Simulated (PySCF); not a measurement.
**Geometry relaxation, with input and output: CH₆BNO₂Zn**

The run: geometry relaxation of CH₆BNO₂Zn. Method and program: PBE0-D3(BJ)/def2-SVP geometry optimisation, gas phase (PySCF 2.14.0).

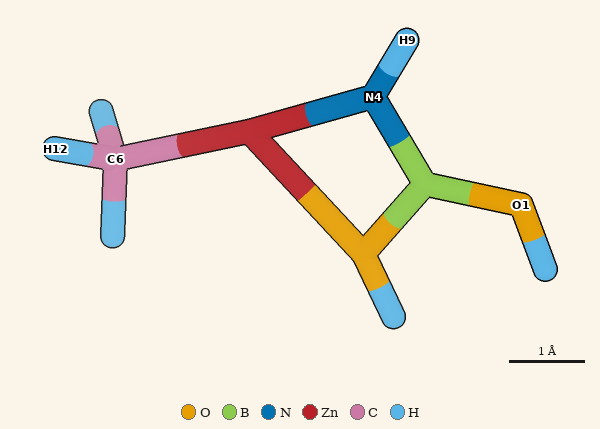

Figure 1. The structure as given in the input (stick view, seen at a tilt; atoms are numbered from 1 in the order of the input). Sticks mark near contacts.

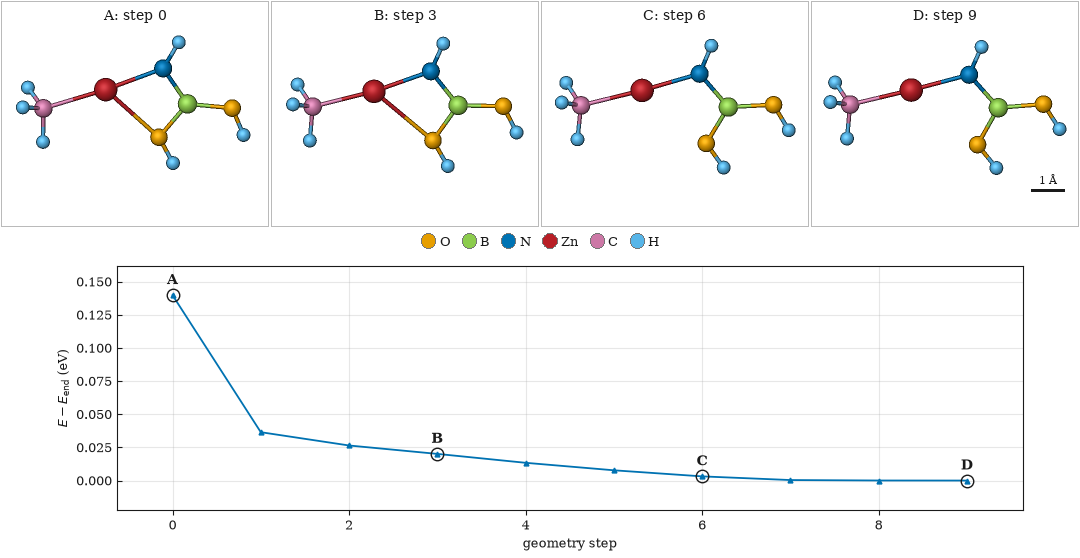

Figure 2. Frames of the relaxation (ball-and-stick view, seen at a tilt) above the curves, on which the letters mark them (steps are counted from 0).

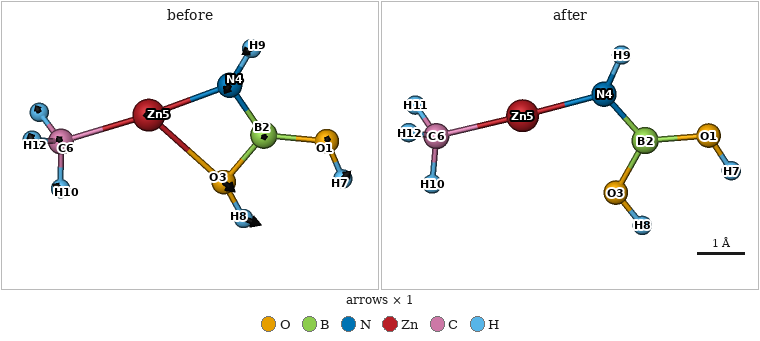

Figure 3. Before (left) and after (right) the relaxation, at one scale (ball-and-stick view, seen at a tilt). The black arrows give the displacements, at true length. The energy falls by 0.140 eV in 9 geometry steps. Largest force component: 1.1 eV/Å at the start, 0.011 eV/Å at the end. The atom that moves furthest after the best rigid fit is H8 (0.43 Å). Largest moves by element: H 0.43 Å, O 0.36 Å, N 0.24 Å, C 0.16 Å, Zn 0.14 Å, B 0.13 Å. Among the contacts that change: O3–Zn5 2.246 → 2.687 Å, Zn5–C6 2.011 → 1.933 Å, N4–Zn5 1.897 → 1.842 Å, B2–O3 1.425 → 1.400 Å. Among the angles that change: B2–N4–Zn5 99.0° → 111.7°, Zn5–N4–H9 141.3° → 129.4°, O1–B2–N4 126.9° → 123.2°. (Atoms are counted from 1 in the order of the input.)

The input and output of the run follow.

Input file:
```
{"job": {"xc": "PBE0", "basis": "def2-SVP", "d3": "d3bj", "grid": 2, "kind": "geom"}, "charge": 0, "multiplicity": 1}
O      0.154083     2.006239    -2.297340
B     -0.026875     1.059117    -1.331986
O      0.831230     0.942736    -0.200870
N     -1.022630     0.099427    -1.285117
Zn    -0.536647    -0.755194     0.337018
C     -0.106035    -1.749704     2.030748
H      0.900414     2.590269    -2.172010
H      1.557395     1.567355    -0.152345
H     -1.710111     0.059882    -2.017455
H      0.714716    -1.263168     2.544304
H      0.192448    -2.772844     1.832686
H     -0.947987    -1.784115     2.712368
```

The first line tells a small driver script what to run in PySCF; the rest is the geometry in Å.

Launch command:
```bash
OMP_NUM_THREADS=1 python <driver script> task.json out
```

The program's output:
```
step   0  E = -2050.31127789  max force = 0.022303
step   1  E = -2050.31507543  max force = 0.006944
step   2  E = -2050.31544371  max force = 0.003196
step   3  E = -2050.31567687  max force = 0.002354
step   4  E = -2050.31592363  max force = 0.003843
step   5  E = -2050.31613120  max force = 0.003216
step   6  E = -2050.31629986  max force = 0.002008
step   7  E = -2050.31640148  max force = 0.000911
step   8  E = -2050.31641410  max force = 0.000576
step   9  E = -2050.31641572  max force = 0.000205
optimisation converged
```

Trajectory as extended XYZ (Å, eV, eV/Å), 10 frames, from step=0 to step=9:
```
12
Properties=species:S:1:pos:R:3:forces:R:3 step=0 energy=-55791.81164
O     0.1541    2.0062   -2.2973   -0.0605   0.1363  -0.2454
B    -0.0269    1.0591   -1.3320    0.1499   0.0302   0.1452
O     0.8312    0.9427   -0.2009    0.2155   0.3958  -0.2483
N    -1.0226    0.0994   -1.2851    0.0814  -0.2806   0.4609
Zn   -0.5366   -0.7552    0.3370   -0.0916  -0.5111   0.4860
C    -0.1060   -1.7497    2.0307   -0.3731   0.5940  -1.1469
H     0.9004    2.5903   -2.1720    0.1326   0.1055   0.0245
H     1.5574    1.5674   -0.1524    0.0554  -0.0761   0.1582
H    -1.7101    0.0599   -2.0175   -0.2287  -0.1921  -0.0260
H     0.7147   -1.2632    2.5443    0.4836   0.3496   0.2430
H     0.1925   -2.7728    1.8327    0.1581  -0.5736  -0.1914
H    -0.9480   -1.7841    2.7124   -0.5228   0.0221   0.3402
12
Properties=species:S:1:pos:R:3:forces:R:3 step=1 energy=-55791.91498
O     0.1508    2.0236   -2.3125   -0.0476  -0.0455  -0.0055
B     0.0255    1.0934   -1.3110    0.1083   0.0407   0.0775
O     0.9189    1.0276   -0.2116    0.1238   0.1346  -0.0270
N    -0.9462    0.0997   -1.1950   -0.0971   0.2111  -0.3571
Zn   -0.4870   -0.7546    0.3789   -0.1974  -0.2175   0.0432
C    -0.1892   -1.7844    1.9746    0.1471  -0.0971   0.2693
H     0.8909    2.6264   -2.2162   -0.0072  -0.0137   0.0118
H     1.6453    1.6495   -0.1573    0.0152   0.0267  -0.0159
H    -1.6702    0.0006   -1.8928    0.0051  -0.0560   0.0710
H     0.6387   -1.3377    2.5515   -0.0277  -0.0353   0.0124
H     0.0929   -2.8274    1.7553   -0.0126   0.0244  -0.0339
H    -1.0700   -1.8164    2.6364   -0.0100   0.0277  -0.0459
12
Properties=species:S:1:pos:R:3:forces:R:3 step=2 energy=-55791.92500
O     0.1468    2.0271   -2.3219   -0.0069   0.0002  -0.0129
B     0.0307    1.1025   -1.3154    0.0463  -0.0436   0.1064
O     0.9268    1.0403   -0.2176    0.0831   0.1269  -0.0621
N    -0.9432    0.1094   -1.2020    0.0286   0.0756  -0.0473
Zn   -0.4911   -0.7600    0.3808   -0.1625  -0.1644   0.0148
C    -0.1887   -1.7975    1.9898    0.0785   0.0158   0.0563
H     0.8850    2.6324   -2.2299    0.0058   0.0061   0.0015
H     1.6524    1.6643   -0.1670   -0.0080   0.0106  -0.0228
H    -1.6679    0.0071   -1.8971   -0.0192  -0.0426   0.0274
H     0.6366   -1.3586    2.5746   -0.0140  -0.0083  -0.0031
H     0.0886   -2.8397    1.7633   -0.0109   0.0070  -0.0301
H    -1.0756   -1.8270    2.6425   -0.0206   0.0167  -0.0282
12
Properties=species:S:1:pos:R:3:forces:R:3 step=3 energy=-55791.93135
O     0.1447    2.0273   -2.3256   -0.0161   0.0243  -0.0506
B     0.0362    1.1075   -1.3140    0.0702  -0.0064   0.0857
O     0.9402    1.0595   -0.2248    0.0354   0.0514  -0.0215
N    -0.9377    0.1138   -1.1982    0.0817  -0.0133   0.1210
Zn   -0.4970   -0.7693    0.3851   -0.1161  -0.0932  -0.0217
C    -0.1904   -1.8080    1.9983    0.0094   0.0528  -0.0591
H     0.8810    2.6359   -2.2383   -0.0012  -0.0004   0.0005
H     1.6623    1.6887   -0.1844   -0.0296   0.0043  -0.0403
H    -1.6654    0.0040   -1.8883   -0.0184  -0.0157  -0.0046
H     0.6320   -1.3761    2.5907   -0.0007   0.0056  -0.0054
H     0.0805   -2.8490    1.7610   -0.0049  -0.0062  -0.0038
H    -1.0861   -1.8338    2.6386   -0.0097  -0.0032  -0.0003
12
Properties=species:S:1:pos:R:3:forces:R:3 step=4 energy=-55791.93806
O     0.1292    2.0241   -2.3408    0.0469   0.0318   0.0151
B     0.0562    1.1229   -1.3074   -0.0113  -0.0573   0.0533
O     0.9694    1.0944   -0.2319    0.0586   0.0824  -0.0310
N    -0.9120    0.1247   -1.1763    0.0014  -0.1522   0.1976
Zn   -0.5059   -0.7877    0.3971   -0.0305   0.0100  -0.0525
C    -0.2004   -1.8300    2.0091   -0.0860   0.0592  -0.1621
H     0.8566    2.6462   -2.2780    0.0086   0.0128  -0.0066
H     1.6836    1.7330   -0.2120   -0.0109   0.0210  -0.0411
H    -1.6442    0.0037   -1.8596   -0.0169   0.0201  -0.0461
H     0.6171   -1.4101    2.6142    0.0183   0.0184  -0.0010
H     0.0602   -2.8695    1.7556    0.0092  -0.0196   0.0350
H    -1.1095   -1.8514    2.6302    0.0126  -0.0264   0.0393
12
Properties=species:S:1:pos:R:3:forces:R:3 step=5 energy=-55791.94371
O     0.1261    2.0208   -2.3418   -0.0213   0.0081  -0.0303
B     0.0673    1.1280   -1.2983    0.0316   0.0554  -0.0375
O     0.9971    1.1321   -0.2441    0.0282  -0.0335   0.0796
N    -0.8981    0.1256   -1.1551    0.0098  -0.1109   0.1519
Zn   -0.5181   -0.8045    0.4037    0.0244   0.0130   0.0065
C    -0.2120   -1.8467    2.0118   -0.1274   0.0300  -0.1654
H     0.8495    2.6488   -2.2895   -0.0045  -0.0057  -0.0005
H     1.6998    1.7835   -0.2527   -0.0281   0.0155  -0.0553
H    -1.6333   -0.0028   -1.8349    0.0151   0.0538  -0.0503
H     0.6031   -1.4304    2.6216    0.0267   0.0219   0.0020
H     0.0449   -2.8858    1.7531    0.0198  -0.0188   0.0473
H    -1.1258   -1.8682    2.6264    0.0257  -0.0288   0.0519
12
Properties=species:S:1:pos:R:3:forces:R:3 step=6 energy=-55791.94830
O     0.1154    2.0154   -2.3479   -0.0131  -0.0073  -0.0017
B     0.0821    1.1366   -1.2896   -0.0069   0.0388  -0.0586
O     1.0233    1.1640   -0.2512    0.0370  -0.0237   0.0782
N    -0.8787    0.1292   -1.1316   -0.0243  -0.0545   0.0393
Zn   -0.5275   -0.8197    0.4120    0.0377   0.0047   0.0341
C    -0.2278   -1.8648    2.0127   -0.1033  -0.0180  -0.0785
H     0.8322    2.6521   -2.3144   -0.0030  -0.0035  -0.0023
H     1.7141    1.8269   -0.2874   -0.0142   0.0163  -0.0412
H    -1.6127    0.0026   -1.8142    0.0221   0.0512  -0.0380
H     0.5875   -1.4472    2.6221    0.0211   0.0156   0.0008
H     0.0316   -2.9047    1.7580    0.0212  -0.0058   0.0325
H    -1.1389   -1.8901    2.6318    0.0257  -0.0137   0.0354
12
Properties=species:S:1:pos:R:3:forces:R:3 step=7 energy=-55791.95106
O     0.1043    2.0094   -2.3537   -0.0015  -0.0094   0.0134
B     0.0955    1.1448   -1.2821   -0.0239   0.0068  -0.0360
O     1.0486    1.1953   -0.2587    0.0281  -0.0019   0.0411
N    -0.8609    0.1330   -1.1103   -0.0261   0.0096  -0.0463
Zn   -0.5371   -0.8349    0.4211    0.0156  -0.0054   0.0254
C    -0.2455   -1.8850    2.0150   -0.0330  -0.0469   0.0288
H     0.8148    2.6539   -2.3398   -0.0029  -0.0025  -0.0032
H     1.7252    1.8706   -0.3260    0.0013   0.0089  -0.0147
H    -1.5901    0.0155   -1.8007    0.0132   0.0200  -0.0085
H     0.5720   -1.4610    2.6192    0.0058   0.0047  -0.0032
H     0.0220   -2.9254    1.7698    0.0122   0.0083   0.0005
H    -1.1482   -1.9157    2.6463    0.0112   0.0077   0.0027
12
Properties=species:S:1:pos:R:3:forces:R:3 step=8 energy=-55791.95141
O     0.1011    2.0077   -2.3556    0.0012  -0.0036   0.0085
B     0.0985    1.1469   -1.2808   -0.0123  -0.0014  -0.0130
O     1.0552    1.2037   -0.2609    0.0107   0.0036   0.0142
N    -0.8571    0.1344   -1.1064   -0.0098   0.0080  -0.0265
Zn   -0.5397   -0.8389    0.4242    0.0028  -0.0020   0.0081
C    -0.2502   -1.8916    2.0179   -0.0060  -0.0268   0.0296
H     0.8102    2.6538   -2.3477   -0.0010  -0.0010  -0.0023
H     1.7276    1.8824   -0.3375    0.0022   0.0024  -0.0053
H    -1.5841    0.0209   -1.7998    0.0045   0.0049   0.0004
H     0.5683   -1.4648    2.6193    0.0007   0.0017  -0.0031
H     0.0209   -2.9313    1.7745    0.0044   0.0067  -0.0061
H    -1.1501   -1.9228    2.6529    0.0026   0.0076  -0.0045
12
Properties=species:S:1:pos:R:3:forces:R:3 step=9 energy=-55791.95145
O     0.0997    2.0066   -2.3566    0.0008   0.0001   0.0024
B     0.0994    1.1475   -1.2807   -0.0028  -0.0011  -0.0026
O     1.0577    1.2073   -0.2621    0.0003   0.0029   0.0028
N    -0.8558    0.1348   -1.1052    0.0005  -0.0003  -0.0039
Zn   -0.5407   -0.8402    0.4260    0.0000   0.0012   0.0012
C    -0.2516   -1.8941    2.0204    0.0016  -0.0064   0.0106
H     0.8084    2.6532   -2.3516   -0.0001  -0.0005  -0.0010
H     1.7284    1.8873   -0.3426    0.0013  -0.0008  -0.0019
H    -1.5821    0.0224   -1.7995   -0.0007  -0.0002   0.0007
H     0.5674   -1.4665    2.6206   -0.0005   0.0005  -0.0017
H     0.0207   -2.9332    1.7759    0.0001   0.0023  -0.0036
H    -1.1511   -1.9246    2.6556   -0.0005   0.0025  -0.0029
```

Results in brief:

```tsv
quantity	value
outcome	converged
total energy	−2050.316416 hartree
dipole moment	1.63 D
point group	C1
hardware	1 CPU thread, shared host
wall time	2.8 min
peak memory	0.59 GiB
```

Hardware used: one thread of Arm Neoverse N1. The machine was shared with other jobs.
